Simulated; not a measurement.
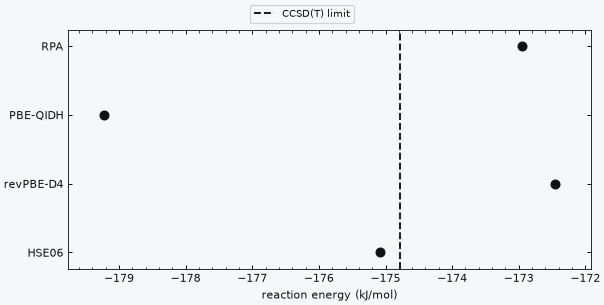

Electronic reaction energy of CH₅F₂NZr ([CH3][Zr]([NH2])([F])[F]) + H₂O (O) → ZrNH₃OF₂ ([NH2][Zr]([OH])([F])[F]) + CH₄ (C) (SMILES in brackets) at several levels (functionals in def2-TZVPP unless a basis is named), isolated molecules at PBE0-D4 triple-zeta geometries, minima by their frequencies, no zero-point or thermal terms. The line is frozen-core CCSD(T) at the basis limit (MP2 extrapolated from triple and quadruple zeta, plus CCSD(T) less MP2 in a smaller set). RPA and PBE-QIDH hold a correlation term that converges slowly with the basis, so part of the distance to the limit is basis error. No dispersion term is added to PBE-QIDH and HSE06. Core potentials past Kr.

**What range do the values span, the line included?**

From −179.2 kJ/mol (PBE-QIDH) to −172.5 kJ/mol (revPBE-D4).

**Which level comes closest to the line (CCSD(T) limit), and which misses most?**

Closest HSE06 (−175.1 kJ/mol), against −174.8 kJ/mol; farthest PBE-QIDH (−179.2 kJ/mol).

Known limits of this run: outer-core shells are correlated without core-valence functions, which makes the correlated values less sure.
